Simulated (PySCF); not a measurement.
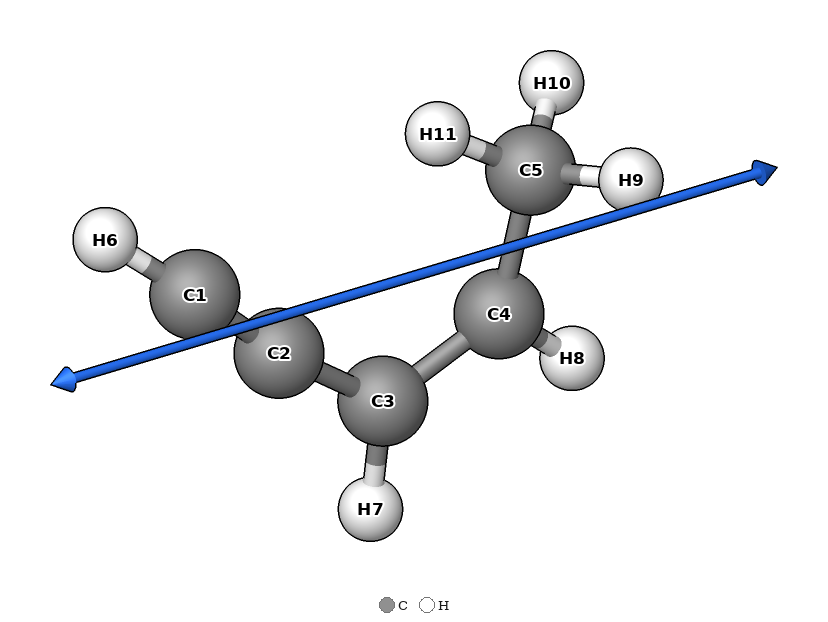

The double arrow shows the direction of the transition dipole to excited singlet state 2 (its length means nothing). Geometry: a frame of a GFN2-xTB molecular-dynamics simulation, not a minimum. Level of theory: TDDFT PBE0/def2-SVPD, vertical, gas phase, core orbitals frozen in the response (PySCF 2.14.0).

> How is the transition polarised?

Close to the long direction C1···C5.

> Where does the transition lie, and how strong is it?

5.36 eV (231 nm), oscillator strength 0.27, mainly HOMO → LUMO (weight 0.85); transition dipole 3.63 D.

The TDDFT PBE0/def2-SVPD run behind this (11 atoms in its input) took 10 s on one thread (processor not recorded).
